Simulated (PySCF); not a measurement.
C2H7Cl3GaN (SMILES C[NH](C)->[Ga]([Cl])([Cl])[Cl])

The calculation's input:

```
{"job": {"kind": "uv", "xc": "CAM-B3LYP", "basis": "def2-SVPD", "ip": false, "nstates": 15}, "charge": 0, "multiplicity": 1}
Ga     0.133320     0.318009    -1.744596
N      0.180523     0.301853     0.315077
C      0.963518    -0.837695     0.813926
C     -1.182739     0.351102     0.863398
H      0.664100     1.168776     0.560896
H      1.975530    -0.789154     0.391361
H      0.485402    -1.765184     0.469850
H      1.009791    -0.834859     1.913973
H     -1.165563     0.377468     1.963991
H     -1.692300     1.240834     0.471147
H     -1.727062    -0.540891     0.524175
Cl     2.234764     0.324252    -2.261775
Cl    -0.944503     2.157388    -2.115449
Cl    -0.954201    -1.515730    -2.122764
```

Run with:

```sh
OMP_NUM_THREADS=1 python probes_run.py task.json out
```

Geometry: PBE0-D3(BJ)/def2-SVP.

Theory: PySCF 2.14.0, CAM-B3LYP/def2-SVPD, SCF density, gas phase.

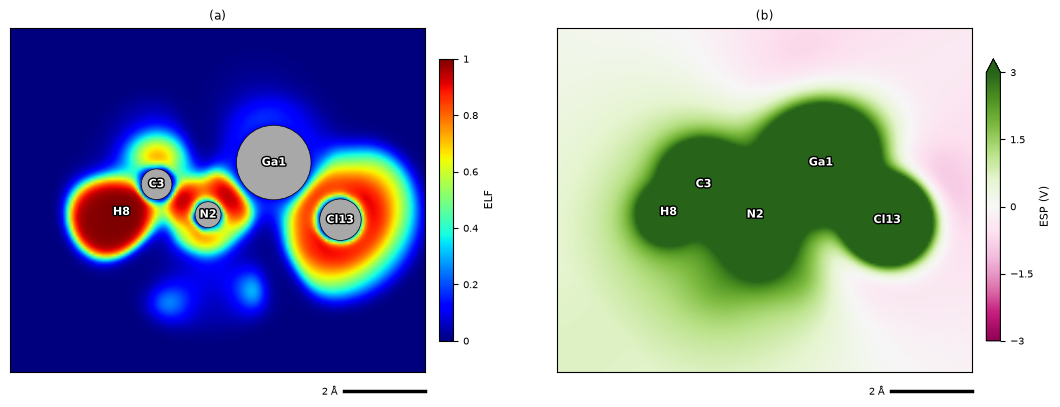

Figure 1. (a) ELF; (b) electrostatic potential on the plane of atoms Ga1, N2 and C3. Grey discs cover the atomic cores in the ELF map.

**What do the fields say about this system?**

The section cuts through Ga, N, C, H and Cl sites.
C–N (1.47 Å): the ELF peaks at about 0.95 between the atoms; a shared electron pair.
Ga–N (2.06 Å): the ELF peaks at about 0.95 in the valence shell of N, 0.7 Å from its nucleus, and is about 0.40 at the midpoint.
Ga–Cl (2.16 Å): the ELF peaks at about 0.85 in the valence shell of Cl, 0.8 Å from its nucleus, and is about 0.55 at the midpoint.
C–H (1.10 Å): the ELF climbs to about 1 towards the hydrogen, as it does in any bond to H (a covalent bond by its length).
The ELF also peaks beside Cl13, away from the bonds: lone-pair regions.
In this plane, outside the dense part of the molecule, the potential is most negative (−0.9 V) near Cl13.

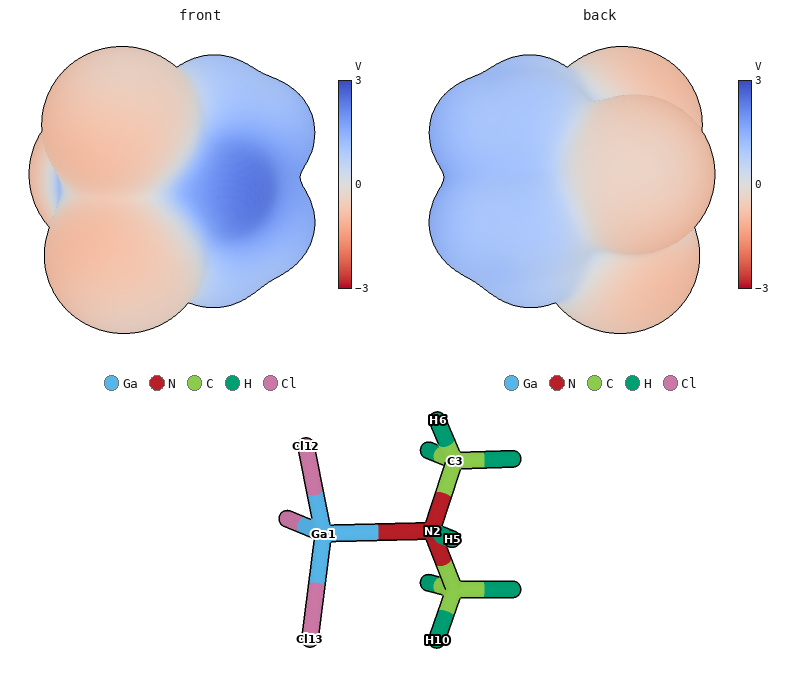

Figure 2. The molecular electrostatic potential painted on the density surface at 0.001 e/bohr³, seen from the front and from behind; red is negative and blue positive. The bare structure is drawn below in the same view.

**Which sites attract a positive test charge, and which a negative one?**

A positive charge is drawn to the negative regions and a negative charge to the positive ones. The most negative region (about −0.9 V, or −21 kcal/mol for a unit charge) lies over Cl12, Cl13 and Cl14, the most positive (about +2.4 V, or +55 kcal/mol for a unit charge) over H5.

**How polar is the molecule by this calculation?**

Its dipole moment is 6.51 D.

Cost: the TDDFT CAM-B3LYP/def2-SVPD run behind this (14 atoms in its input) took 73 s on one thread of Arm Neoverse V2, with a peak memory of 1.3 GiB. The host was shared with other jobs, which can slow a run.
